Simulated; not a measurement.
# CaI₂: zone-centre modes as displacements

A single layer of CaI₂ with a hexagonal cell, 3.5 Å from its lowest to its highest nuclei. Drawn are three of the zone-centre modes. The arrows give direction and relative size of each atom's displacement. Modes computed with PBEsol by linear response (a plane-wave cutoff of 420 eV and 6 × 6 × 1 k-points).

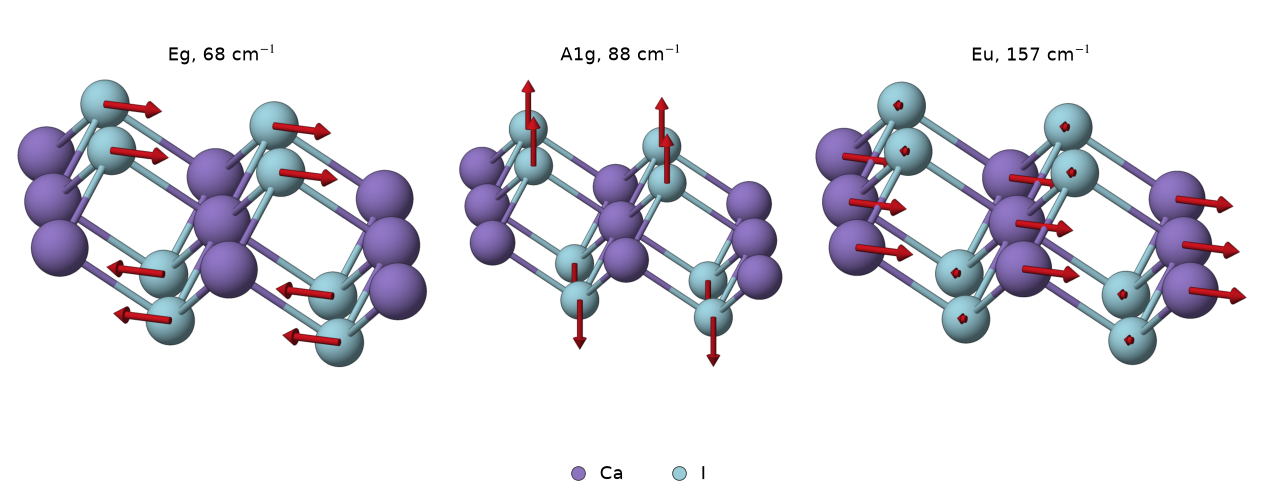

- The Eg mode at 68 cm⁻¹ is twofold, so the motion can also point elsewhere; in it only I atoms move. It is seen in Raman scattering.
- The A1g mode at 88 cm⁻¹: only I atoms move. It is seen in Raman scattering.
- The Eu mode at 157 cm⁻¹ is twofold, so the motion can also point elsewhere; in it Ca has 86 % of the kinetic energy.

Run time: 2.9 min on 8 threads of Arm Neoverse V1, shared host (DFPT phonons and Raman tensors, PBEsol, CaI2, 3 atoms, k-mesh 6×6×1, cutoff 420 eV).
